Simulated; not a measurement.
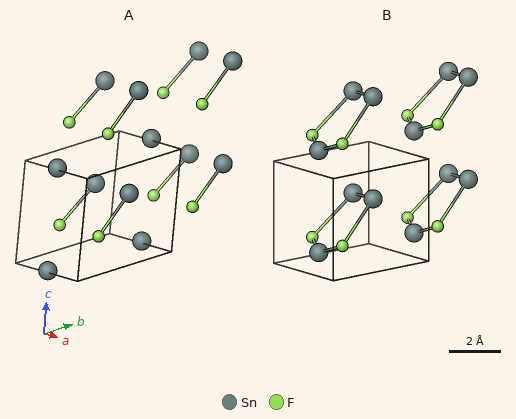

Two geometries of solid Sn3F2 (built on the random type) (coarse preliminary run), drawn at one scale. One is the start of a relaxation, the other its converged end. A ball-and-stick model of the cell of the calculation, repeated 1 × 2 × 2 with one cell outlined, seen slightly off an axis.

These are results of DFT PBE, scalar-relativistic, plane waves, PAW, not measurements. Settings: plane-wave cutoff 420 eV; k-point mesh 4 × 4 × 4; occupations gaussian; smearing width 0.1 eV; no spin polarisation; cell and atoms relaxed; force threshold 0.04 eV/Å; at most 70 steps.

> Which one is relaxed?

Structure A is the relaxed one. Case: random cell with space group Amm2 (No. 38). The largest move relative to the cell is that of a Sn atom, 1.00 Å along [0 −1 −1]. Largest moves by element: Sn 1.00 Å, F 0.62 Å. The drawn cell changes as follows: a 6.924 → 7.164 Å (+3.5 %), b = c 4.096 → 4.123 Å (+0.7 %), α 81.1° → 69.7°; the volume changes by −0.4 %. Among the contacts that change: Sn–Sn 2.308 → 3.914 Å, F–Sn 1.836 → 3.044 Å, F–Sn 2.408 → 2.187 Å. Bonds break: F–Sn (1.84 → 3.04 Å), Sn–Sn (2.31 → 3.91 Å). The space group stays Amm2 (No. 38). Over 15 accepted moves (18 points after the start) the energy falls by 5.544 eV per cell of the calculation. Largest force component: 8.8 eV/Å at the start, 0.027 eV/Å at the end. The pressure goes from 30.52 to −0.07 GPa. The line search rejected the trial step at point 10 of the run. At 2 points the geometry stayed and the basis and grid were re-selected for the new cell (energy shift of 19.9 meV per cell of the calculation at most each time). The run took 2.7 min on 1 thread of Arm Neoverse V2 (shared host), peak memory 0.38 GiB.

Limits of the set-up: the k-point mesh is coarse for a cell with partly filled bands.
